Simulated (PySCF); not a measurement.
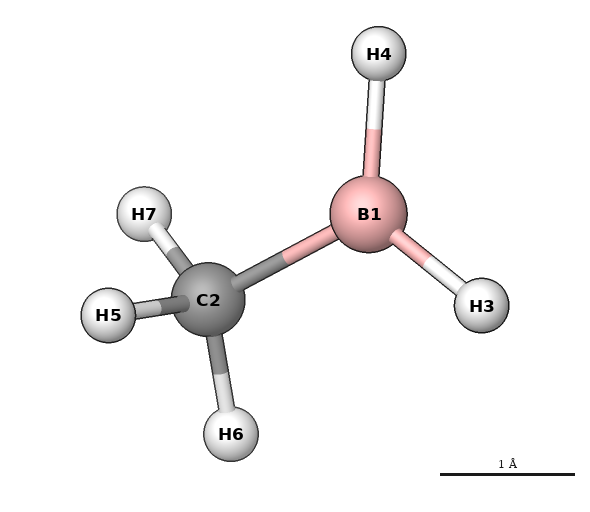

The view is orthographic, and the bar gives the scale. The geometry was computed by an optimisation with PBE0-D3(BJ)/def2-SVP. No frequency run is at hand to confirm it as a minimum.

Give an XYZ file in the frame of the picture: x to the right, y up, z towards the viewer, origin at the mean of the atomic positions.

```xyz
7
CH5B
B    0.71   0.36   0.38
C   -0.50  -0.28  -0.36
H    1.55  -0.32   0.91
H    0.78   1.56   0.51
H   -1.25  -0.40   0.45
H   -0.33  -1.29  -0.76
H   -0.98   0.36  -1.12
```

Timing: the PBE0-D3(BJ)/def2-SVP geometry optimisation behind this (7 atoms in its input) needed 7.3 s of wall time on one thread of Arm Neoverse V1, with a peak memory of 0.25 GiB. The host was shared, so the time is rough.
